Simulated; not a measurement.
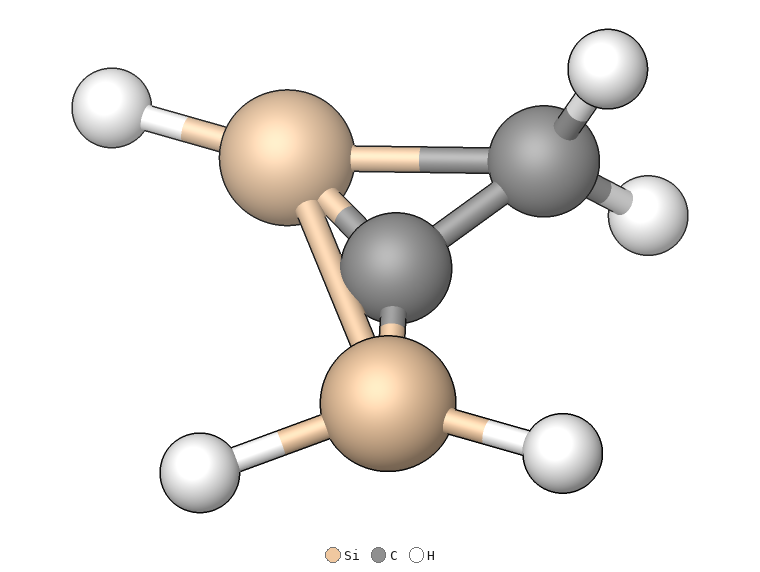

Starting geometry of the run.

Input:

```yaml
crystal:
  periodic: [false, false, false]
  atoms:
    - {symbol: Si, position_ang: [-0.534979, 0.950424, -0.731920]}
    - {symbol: C, position_ang: [0.057716, 0.071250, -0.148180]}
    - {symbol: Si, position_ang: [1.193175, -0.654339, -0.249694]}
    - {symbol: C, position_ang: [-0.270109, -0.606347, 1.024051]}
    - {symbol: H, position_ang: [0.199636, 1.378560, -1.956031]}
    - {symbol: H, position_ang: [-1.753705, 1.295038, -0.054142]}
    - {symbol: H, position_ang: [2.416962, -0.991358, -0.929468]}
    - {symbol: H, position_ang: [-1.132609, -1.395342, 0.998195]}
    - {symbol: H, position_ang: [-0.176087, -0.047885, 2.047190]}
basis:
  gaussian: {orbitals: def2-SVP}
total_charge: 1
hamiltonian: {xc: pbe, dispersion: d4}
relax: {f_tol: 0.03, max_steps: 250}
```

It was started with:

```sh
dft run in.yaml --threads 2 --pin off --events-out ev --progress --plain --max-ram 4352MiB
```

What the program printed (its end):

```
mean field -17882.12347522 eV, -657.1559167756 hartree, gradient 1.8e-5 eV, S^2 0.000000; 1 other end points of the search recorded, 0 dependent functions left out
the calculation of the forces begins
reference -17882.12351356 eV, -657.1559181846 hartree; 22, 22 occupied and 67, 67 virtual orbitals, 998 factors
Total energy: -17882.32432568 eV, -657.1632978938 hartree
Atom 0 at    -0.844295     1.364407    -0.980717 Å, force    -0.002349     0.000467     0.000806 eV/Å
Atom 1 at     0.030560     0.093905    -0.150675 Å, force     0.001407     0.001382     0.003586 eV/Å
Atom 2 at     1.389182    -0.983534    -0.006403 Å, force     0.001584    -0.001364    -0.000451 eV/Å
Atom 3 at    -0.063734    -0.831157     1.125053 Å, force    -0.001284    -0.002147    -0.001416 eV/Å
Atom 4 at    -0.269429     1.930426    -2.232966 Å, force     0.000477     0.000965    -0.002272 eV/Å
Atom 5 at    -2.143392     1.898424    -0.477687 Å, force     0.000653    -0.000095    -0.000121 eV/Å
Atom 6 at     2.688629    -1.499877    -0.527896 Å, force    -0.001256     0.000034     0.000443 eV/Å
Atom 7 at    -0.843639    -1.618883     1.133009 Å, force     0.001232    -0.000759     0.000654 eV/Å
Atom 8 at     0.056119    -0.353709     2.118284 Å, force    -0.000465     0.001518    -0.001229 eV/Å
Dipole moment:     0.222942    -0.038926    -0.152782 e Å
```

Timing: the run behind this (9 atoms in its input) took 19 s (wall time) on 2 threads of Arm Neoverse V1. The host was shared with other jobs. The program was a development build.
